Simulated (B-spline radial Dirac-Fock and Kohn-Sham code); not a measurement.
Neutral Bk. Method: Dirac partial waves in the static Dirac–Fock field with Furness–McCarthy exchange, no polarisation or absorption (computed with a B-spline radial code).

A figure with this caption is to be made: «Integrated elastic and transport cross sections for electrons against energy.» What will it show?

The elastic and first transport cross sections are 41.0 and 11.6 bohr² at 71.0 eV, 2.74 and 0.0750 bohr² at 20.7 keV and 0.915 and 0.00472 bohr² at 136 keV. Their ratio rises overall from 3.5 to 190 as the scattering turns forward. The model is rough under about 200 eV.

Here it is:

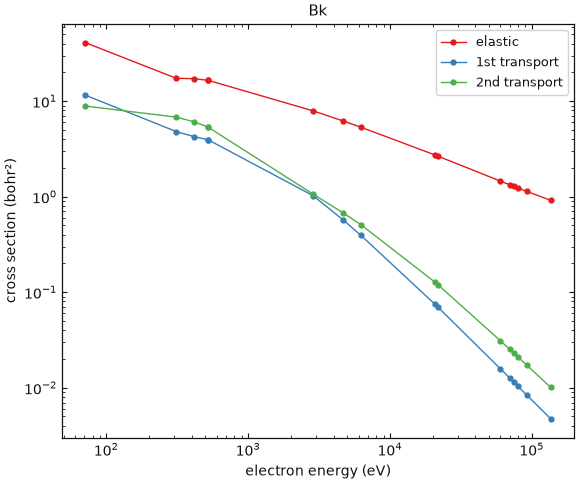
